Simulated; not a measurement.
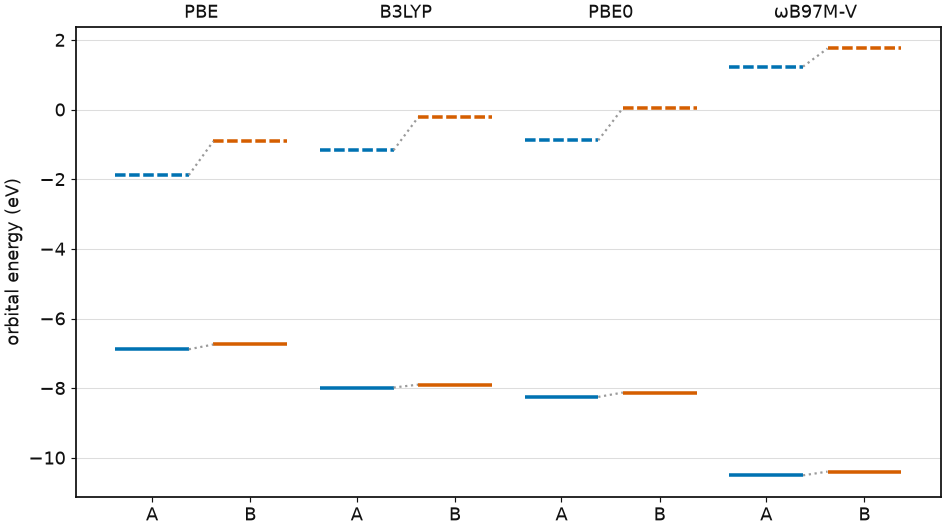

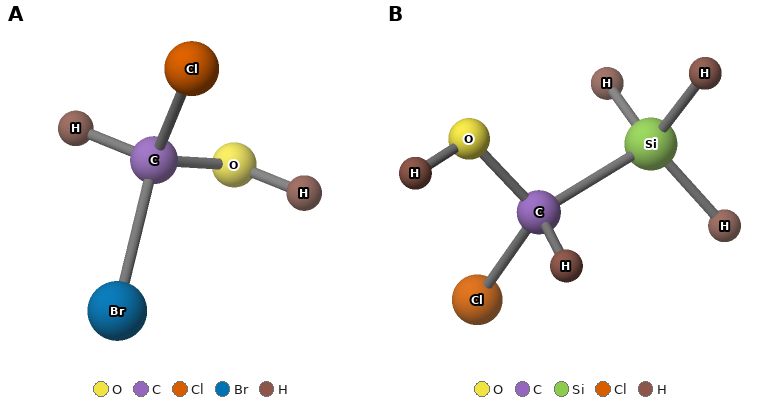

One change: A, CH₂BrClO (SMILES O[C@H](Cl)Br), becomes B, CH₅ClOSi (SMILES O[C@H]([SiH3])Cl). Br on C is replaced by SiH₃. HOMO (solid) and LUMO (dashed) computed in def2-TZVPP at PBE0-D4/def2-TZVP geometries, both minima by their frequencies, gas phase. Empty levels above zero depend strongly on the basis.

What does the change do to HOMO and LUMO?

Answer. PBE: the HOMO rises by 0.14 eV, the LUMO rises by 0.98 eV, and the separation goes from 5.00 to 5.84 eV. B3LYP: the HOMO rises by 0.08 eV, the LUMO rises by 0.95 eV, and the separation goes from 6.81 to 7.68 eV. PBE0: the HOMO rises by 0.13 eV, the LUMO rises by 0.93 eV, and the separation goes from 7.37 to 8.17 eV. ωB97M-V: the HOMO rises by 0.11 eV, the LUMO rises by 0.52 eV, and the separation goes from 11.74 to 12.15 eV.

Do the functionals agree on the effect?

Answer. They agree on the direction for both levels; the HOMO shift lies between 0.08 and 0.14 eV and the LUMO shift between 0.52 and 0.98 eV, while the separations themselves differ by up to 6.7 eV between functionals.
